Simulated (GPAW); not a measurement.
**Run report: PNH4, geometry relaxation (part 1 of 5)**

The run: geometry relaxation of PNH4. Method and program: revPBE/dz(dzp), RKS, dispersion D3(0), scalar-relativistic datasets (GPAW 26.7.0).

The geometry comes from this level: GFN2-xTB.

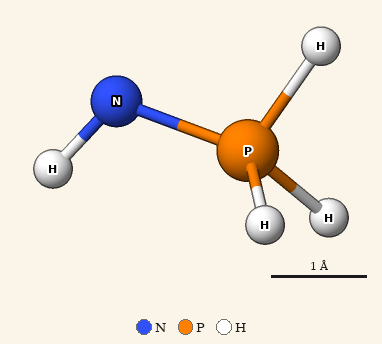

The starting structure (ball-and-stick view, seen at a tilt). Bond lengths as drawn: H–N 1.01 Å, H–P 1.38 to 1.40 Å and N–P 1.54 Å.

## The input (mol.py)
```python
import numpy as np
from ase import Atoms
from ase.calculators.mixing import SumCalculator
from ase.io import write
from ase.optimize import GPMin
from ase.units import Bohr
from dftd3.ase import DFTD3
from gpaw import GPAW

positions_bohr = np.array(
              [[  1.161142,  -1.346638,   1.640471],
               [ -0.296252,   0.425283,  -0.154088],
               [  1.956358,  -2.871004,   0.819669],
               [ -2.456039,  -0.339338,  -1.476386],
               [  0.879252,   1.759014,  -2.113319],
               [ -1.244479,   2.372683,   1.283653]])
molecule = Atoms(['N', 'P', 'H', 'H', 'H', 'H'], positions=positions_bohr * Bohr)
molecule.center(vacuum=5.0)

gpaw_calc = GPAW(mode='lcao', basis='dz(dzp)', h=0.18, xc='revPBE', maxiter=150, txt='-')
molecule.calc = SumCalculator([DFTD3(method='revPBE', damping='d3zero'), gpaw_calc])

opt = GPMin(molecule, trajectory='mol.traj')
converged = opt.run(fmax=0.03, steps=100)
print('Converged:', converged)
print(f'Final energy: {molecule.get_potential_energy():.5f} eV')
print(f'r(P1-N0) = {molecule.get_distance(1, 0):.4f} Ang')
print(f'r(H2-N0): {molecule.get_distance(2, 0):.4f} Ang')
write('relaxed.xyz', molecule)
```

Run on 1 thread of Arm Neoverse V2, 24 GiB of memory available, shared host.

Launched with:
```bash
python mol.py > mol.log
```

## Output
```
__  _  _
 | _ |_)|_||  |
 |__||  | ||/\| - 26.7.0

units:  Angstrom and eV
cores:  1
OpenMP: False

Versions:
  Python: 3.12.14
  ASE:    3.29.0
  Numpy:  2.5.5
  Scipy:  1.18.1
  Libxc:  7.0.0

        _gpaw.cpython-312-aarch64-linux-gnu.so

Input parameters:
  mode=LCAO(),
  basis={'default': 'dz(dzp)'},
  h=0.18,
  maxiter=150,
  xc=XC(name='revPBE')
         .-----------------------------.
        /|                             |
       / |                             |
      /  |                             |
     /   |                             |
    /    |                             |
   /     |                             |
  /      |                             |
 *       |                             |
 |       |                             |
 |       |          H                  |
 |       |          PN                 |
 |       |       H    H                |
 |       |                             |
 |       |                             |
 |       .-----------------------------.
 |      /                             /
 |     /                             /
 |    /                             /
 |   /                             /
 |  /                             /
 | /                             /
 |/                             /
 *-----------------------------*

Atoms  # Å, Bohr magnetons
|   | symbol |        x |        y |        z |    initial magnetic moments |
|---|--------|----------|----------|----------|-----------------------------|
| 0 |      N | 6.914130 | 5.806660 | 6.986420 | ( 0.0000,  0.0000,  0.0000) |
| 1 |      P | 6.142910 | 6.744320 | 6.036780 | ( 0.0000,  0.0000,  0.0000) |
| 2 |      H | 7.334940 | 5.000000 | 6.552070 | ( 0.0000,  0.0000,  0.0000) |
| 3 |      H | 5.000000 | 6.339700 | 5.337050 | ( 0.0000,  0.0000,  0.0000) |
| 4 |      H | 6.764960 | 7.450100 | 5.000000 | ( 0.0000,  0.0000,  0.0000) |
| 5 |      H | 5.641130 | 7.774840 | 6.797600 | ( 0.0000,  0.0000,  0.0000) |

Unit cell  # Å
| periodic |         x |         y |         z |   lengths |    angles |
|----------|-----------|-----------|-----------|-----------|-----------|
|       no | 12.334940 |  0.000000 |  0.000000 | 12.334940 | 90.000000 |
|       no |  0.000000 | 12.774840 |  0.000000 | 12.774840 | 90.000000 |
|       no |  0.000000 |  0.000000 | 11.986420 | 11.986420 | 90.000000 |

Number of symmetries: 1
Symmetry operations  # r_c * U_cc + t_c -> r_c
|   | kind |            matrix            |
|---|------|------------------------------|
| 0 |  E   |  1, 0, 0,  0, 1, 0,  0, 0, 1 |

BZ-sampling:
  Number of BZ points: 1
  Number of IBZ points: 1

  Monkhorst-Pack size: [1, 1, 1]
  Monkhorst-Pack shift: [0, 0, 0]

K-points  # in reciprocal-cell coordinates
|   |                                coordinates |     weight |
|---|--------------------------------------------|------------|
| 0 | (  0.00000000,   0.00000000,   0.00000000) | 1.00000000 |

basis functions: 24
Spin-components: 1 (collinear spins)
Bands:           12
Projectors:      22
Spin-degeneracy: 2
Datatype:        <class 'float'>

  Storage: CPU
  Wave functions: 2_304 bytes (2_304 per core)

Parallelization:
  kpt:    1
  domain: 1
  band:   1

Density:
  Valence electrons: 14.0
  Components: 1
  Grid points: [68 72 68]
  Charge: 0.0  # |e|

Potential:
  Grid points: [68 72 68]

species:
  N:
    name:    Nitrogen
    Z:       7.0
    valence: 5
    core:    2
    charge:  0.0  # [|e|]
    file:    N.revPBE.gz
    compensation charges:
      type: gauss
      rc: 0.18  # [Å]
      lmax: 2
    cutoffs:
      filter: 1.11  # [Å]
      core: 0.96  # [Å]
    projectors
    | kind |    occ | energy [eV] | rcut [Å] |
    |------|--------|-------------|----------|
    |   2s |  2.000 |     -18.619 |    0.603 |
    |   2p |  3.000 |      -7.035 |    0.529 |
    |    s |        |       8.592 |    0.603 |
    |    p |        |      20.177 |    0.529 |
    |    d |        |       0.000 |    0.577 |

    LCAO basis set for N:
      Name: dz(dzp)
      File: N.dzp.basis.gz
      Number of radial functions: 4
      Number of spherical harmonics: 8
        l=0, rc=4.8594 Bohr: 2s-sz confined orbital
        l=1, rc=6.0625 Bohr: 2p-sz confined orbital
        l=0, rc=2.6094 Bohr: 2s-dz split-valence wave
        l=1, rc=3.2656 Bohr: 2p-dz split-valence wave
      Number of RI-basis functions 0

  P:
    name:    Phosphorus
    Z:       15.0
    valence: 5
    core:    10
    charge:  0.0  # [|e|]
    file:    P.revPBE.gz
    compensation charges:
      type: gauss
      rc: 0.30  # [Å]
      lmax: 2
    cutoffs:
      filter: 1.69  # [Å]
      core: 1.81  # [Å]
    projectors
    | kind |    occ | energy [eV] | rcut [Å] |
    |------|--------|-------------|----------|
    |   3s |  2.000 |     -13.940 |    0.953 |
    |   3p |  3.000 |      -5.481 |    0.953 |
    |    s |        |      13.271 |    0.953 |
    |    p |        |      21.731 |    0.953 |
    |    d |        |       0.000 |    0.953 |

    LCAO basis set for P:
      Name: dz(dzp)
      File: P.dzp.basis.gz
      Number of radial functions: 4
      Number of spherical harmonics: 8
        l=0, rc=6.0938 Bohr: 3s-sz confined orbital
        l=1, rc=7.7031 Bohr: 3p-sz confined orbital
        l=0, rc=3.4375 Bohr: 3s-dz split-valence wave
        l=1, rc=4.4688 Bohr: 3p-dz split-valence wave
      Number of RI-basis functions 0

  H:
    name:    Hydrogen
    Z:       1.0
    valence: 1
    core:    0
    charge:  0.0  # [|e|]
    file:    H.revPBE.gz
    compensation charges:
      type: gauss
      rc: 0.15  # [Å]
      lmax: 2
    cutoffs:
      filter: 0.85  # [Å]
      core: 0.53  # [Å]
    projectors
    | kind |    occ | energy [eV] | rcut [Å] |
    |------|--------|-------------|----------|
    |   1s |  1.000 |      -6.547 |    0.476 |
    |    s |        |      20.664 |    0.476 |
    |    p |        |       0.000 |    0.476 |

    LCAO basis set for H:
      Name: dz(dzp)
      File: H.dzp.basis.gz
      Number of radial functions: 2
      Number of spherical harmonics: 2
        l=0, rc=6.4219 Bohr: 1s-sz confined orbital
        l=0, rc=3.6094 Bohr: 1s-dz split-valence wave
      Number of RI-basis functions 0

Reference energy: -10839.320277  # eV

eigensolver:
  <gpaw.new.lcao.eigensolver.LCAOEigensolver object at 0xeed212f22900>
density mixing:
  MSR1-Mixer
  Pratt-step length: 0.05
  Maximum mixing coefficient: 0.75
  Old densities: 10
  SVD Regularization: 0.005
  Good broyden scale: 1.0
  Trust region scale: 1.0
  Backstep threshold: 4.0
  History deletion threshold: 6.0
  Fourier metric: weight=20.0, sigma=0.015

occupation numbers:
  # Zero width

FastPoissonSolver using
    Stencil: 6*3+1=19 point O(h^6) finite-difference Laplacian
    FFT axes: []
    FST axes: [np.int64(0), np.int64(2), np.int64(1)]

xc functional:
  name: revPBE with 2 nearest neighbor stencil
interpolation: tri-quintic # 5. degree polynomial

         .-----------------------------.
        /|                             |
       / |                             |
      /  |                             |
     /   |                             |
    /    |                             |
   /     |                             |
  /      |                             |
 *       |                             |
 |       |                             |
 |       |          H                  |
 |       |          PN                 |
 |       |       H    H                |
 |       |                             |
 |       |                             |
 |       .-----------------------------.
 |      /                             /
 |     /                             /
 |    /                             /
 |   /                             /
 |  /                             /
 | /                             /
 |/                             /
 *-----------------------------*

Atoms  # Å, Bohr magnetons
|   | symbol |        x |        y |        z |    initial magnetic moments |
|---|--------|----------|----------|----------|-----------------------------|
| 0 |      N | 6.914130 | 5.806660 | 6.986420 | ( 0.0000,  0.0000,  0.0000) |
| 1 |      P | 6.142910 | 6.744320 | 6.036780 | ( 0.0000,  0.0000,  0.0000) |
| 2 |      H | 7.334940 | 5.000000 | 6.552070 | ( 0.0000,  0.0000,  0.0000) |
| 3 |      H | 5.000000 | 6.339700 | 5.337050 | ( 0.0000,  0.0000,  0.0000) |
| 4 |      H | 6.764960 | 7.450100 | 5.000000 | ( 0.0000,  0.0000,  0.0000) |
| 5 |      H | 5.641130 | 7.774840 | 6.797600 | ( 0.0000,  0.0000,  0.0000) |

Unit cell  # Å
| periodic |         x |         y |         z |   lengths |    angles |
|----------|-----------|-----------|-----------|-----------|-----------|
|       no | 12.334940 |  0.000000 |  0.000000 | 12.334940 | 90.000000 |
|       no |  0.000000 | 12.774840 |  0.000000 | 12.774840 | 90.000000 |
|       no |  0.000000 |  0.000000 | 11.986420 | 11.986420 | 90.000000 |

Number of symmetries: 1
Symmetry operations  # r_c * U_cc + t_c -> r_c
|   | kind |            matrix            |
|---|------|------------------------------|
| 0 |  E   |  1, 0, 0,  0, 1, 0,  0, 0, 1 |

BZ-sampling:
  Number of BZ points: 1
  Number of IBZ points: 1

  Monkhorst-Pack size: [1, 1, 1]
  Monkhorst-Pack shift: [0, 0, 0]

K-points  # in reciprocal-cell coordinates
|   |                                coordinates |     weight |
|---|--------------------------------------------|------------|
| 0 | (  0.00000000,   0.00000000,   0.00000000) | 1.00000000 |

basis functions: 24
Spin-components: 1 (collinear spins)
Bands:           12
Projectors:      22
Spin-degeneracy: 2
Datatype:        <class 'float'>

  Storage: CPU
  Wave functions: 2_304 bytes (2_304 per core)

Parallelization:
  kpt:    1
  domain: 1
  band:   1

Density:
  Valence electrons: 14.0
  Components: 1
  Grid points: [68 72 68]
  Charge: 0.0  # |e|

Potential:
  Grid points: [68 72 68]

species:
  N:
    name:    Nitrogen
    Z:       7.0
    valence: 5
    core:    2
    charge:  0.0  # [|e|]
    file:    N.revPBE.gz
    compensation charges:
      type: gauss
      rc: 0.18  # [Å]
      lmax: 2
    cutoffs:
      filter: 1.11  # [Å]
      core: 0.96  # [Å]
    projectors
    | kind |    occ | energy [eV] | rcut [Å] |
    |------|--------|-------------|----------|
    |   2s |  2.000 |     -18.619 |    0.603 |
    |   2p |  3.000 |      -7.035 |    0.529 |
    |    s |        |       8.592 |    0.603 |
    |    p |        |      20.177 |    0.529 |
    |    d |        |       0.000 |    0.577 |

    LCAO basis set for N:
      Name: dz(dzp)
      File: N.dzp.basis.gz
      Number of radial functions: 4
      Number of spherical harmonics: 8
        l=0, rc=4.8594 Bohr: 2s-sz confined orbital
        l=1, rc=6.0625 Bohr: 2p-sz confined orbital
        l=0, rc=2.6094 Bohr: 2s-dz split-valence wave
        l=1, rc=3.2656 Bohr: 2p-dz split-valence wave
      Number of RI-basis functions 0

  P:
    name:    Phosphorus
    Z:       15.0
    valence: 5
    core:    10
    charge:  0.0  # [|e|]
    file:    P.revPBE.gz
    compensation charges:
      type: gauss
      rc: 0.30  # [Å]
      lmax: 2
    cutoffs:
      filter: 1.69  # [Å]
      core: 1.81  # [Å]
    projectors
    | kind |    occ | energy [eV] | rcut [Å] |
    |------|--------|-------------|----------|
    |   3s |  2.000 |     -13.940 |    0.953 |
    |   3p |  3.000 |      -5.481 |    0.953 |
    |    s |        |      13.271 |    0.953 |
    |    p |        |      21.731 |    0.953 |
    |    d |        |       0.000 |    0.953 |

    LCAO basis set for P:
      Name: dz(dzp)
      File: P.dzp.basis.gz
      Number of radial functions: 4
      Number of spherical harmonics: 8
        l=0, rc=6.0938 Bohr: 3s-sz confined orbital
        l=1, rc=7.7031 Bohr: 3p-sz confined orbital
        l=0, rc=3.4375 Bohr: 3s-dz split-valence wave
        l=1, rc=4.4688 Bohr: 3p-dz split-valence wave
      Number of RI-basis functions 0

  H:
    name:    Hydrogen
    Z:       1.0
    valence: 1
    core:    0
    charge:  0.0  # [|e|]
    file:    H.revPBE.gz
    compensation charges:
      type: gauss
      rc: 0.15  # [Å]
      lmax: 2
    cutoffs:
      filter: 0.85  # [Å]
      core: 0.53  # [Å]
    projectors
    | kind |    occ | energy [eV] | rcut [Å] |
    |------|--------|-------------|----------|
    |   1s |  1.000 |      -6.547 |    0.476 |
    |    s |        |      20.664 |    0.476 |
    |    p |        |       0.000 |    0.476 |

    LCAO basis set for H:
      Name: dz(dzp)
      File: H.dzp.basis.gz
      Number of radial functions: 2
      Number of spherical harmonics: 2
        l=0, rc=6.4219 Bohr: 1s-sz confined orbital
        l=0, rc=3.6094 Bohr: 1s-dz split-valence wave
      Number of RI-basis functions 0

Reference energy: -10839.320277  # eV

eigensolver:
  <gpaw.new.lcao.eigensolver.LCAOEigensolver object at 0xeed212fd2900>
density mixing:
  MSR1-Mixer
  Pratt-step length: 0.05
  Maximum mixing coefficient: 0.75
  Old densities: 10
  SVD Regularization: 0.005
  Good broyden scale: 1.0
  Trust region scale: 1.0
  Backstep threshold: 4.0
  History deletion threshold: 6.0
  Fourier metric: weight=20.0, sigma=0.015

occupation numbers:
  # Zero width

FastPoissonSolver using
    Stencil: 6*3+1=19 point O(h^6) finite-difference Laplacian
    FFT axes: []
    FST axes: [np.int64(0), np.int64(2), np.int64(1)]

xc functional:
  name: revPBE with 2 nearest neighbor stencil
interpolation: tri-quintic # 5. degree polynomial

Initialization done in: 3.896 s

convergence criteria:
- Maximum [total energy] change in last 3 cyles: 0.0005 eV / valence electron
- Maximum integral of absolute [dens]ity change: 0.0001 electrons / valence electron
- Maximum integral of absolute [eigenst]ate change: 4e-08 eV^2 / valence electron
maximum number of iterations: 150

SCF iterations
|iter     |     time |      energy | eigst |  dens |
|---------|----------|-------------|-------|-------|
|iter:   1| 00:00:04 |  -24.787143 |      c|       |
|iter:   2| 00:00:04 |  -23.965307 |      c| -0.61 |
|iter:   3| 00:00:05 |  -21.513859 |      c| -0.66 |
|iter:   4| 00:00:05 |  -21.430641 |      c| -1.20 |
|iter:   5| 00:00:06 |  -21.397135 |      c| -1.49 |
|iter:   6| 00:00:06 |  -21.395598 |      c| -2.23 |
|iter:   7| 00:00:07 |  -21.395561c|      c| -2.81 |
|iter:   8| 00:00:08 |  -21.395557c|      c| -3.47 |
|iter:   9| 00:00:08 |  -21.395557c|      c| -4.23c|

Converged in 9 steps
SCF loop duration: 4.608 s (0.512 s/step)
Energy contributions relative to reference atoms: (reference = -10839.320277)

Energy contributions:
  Kinetic:          43.687313
  Coulomb:         -39.410448
  Zero:              0.193862
  External:          0.000000
  Xc:              -25.866285
  Entropy:           0.000000
  Spinorbit:         0.000000
  ----------------------------
  Free energy:     -21.395557
  Extrapolated:    -21.395557

dipole moment: (-0.275807, 0.250003, -0.612830)  # |e|*Ang
```

The GPAW run behind this (6 atoms in its input) took 5.2 min of wall time on one thread of Arm Neoverse V2. The machine was shared with other jobs.
